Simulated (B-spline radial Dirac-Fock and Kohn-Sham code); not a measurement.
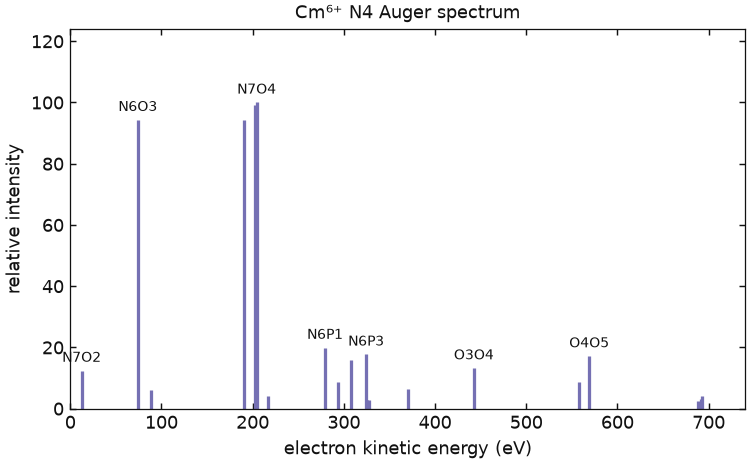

Auger and Coster–Kronig groups that fill an N4 (4d3/2) hole, as sticks. Kinetic energies count from the vacuum level; very weak lines are left out. System: the ion Cm⁶⁺ in the configuration [Rn] 5f4. Method: independent-particle Coulomb rates on relativistic LDA orbitals, configuration-average energies from Dirac–Fock (computed with a B-spline radial atomic code). Widths ruled by Coster–Kronig decay come out up to twice the measured ones in this model.

Q: Which group is strongest?

A: N4-N7O4 at 204.4 eV, 18 % of the non-radiative width.

Q: How wide is the N4 level from this decay?

A: The non-radiative width is 5.15 eV.
